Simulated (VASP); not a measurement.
# 1T-HfTe₂ bilayer: electron bands

1T-HfTe₂ bilayer, a = 3.911 Å in the plane. The bands below were calculated in VASP with the PBE functional (a plane-wave cutoff of 350 eV and 9 × 9 × 1 k-points). Dots are the computed points. Zero is the Fermi level.

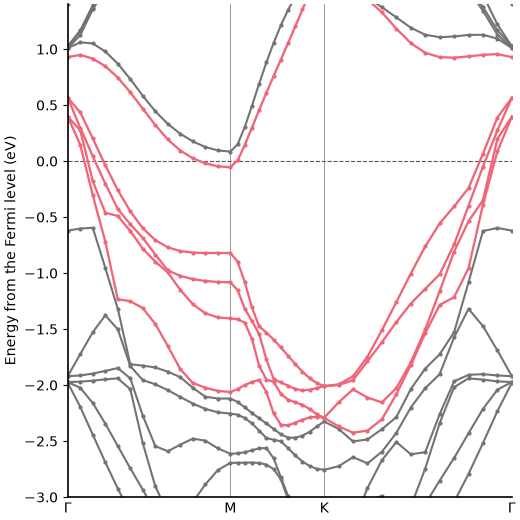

Five bands cross the Fermi level on these lines, so there is no gap. The lowest of them runs from −2.43 eV between K and Γ (about 15 % of the way from K) to 0.40 eV at Γ. Another, higher up, runs from −2.29 eV at K to 0.40 eV at Γ. Spin–orbit coupling is left out.

The run (VASP, SCF and bands, PBE+D3(BJ), HfTe2, 6 atoms, k-mesh 9×9×1, cutoff 350 eV) took 75 s on 4 MPI ranks of AMD EPYC 7R43 (Zen 3), shared host.
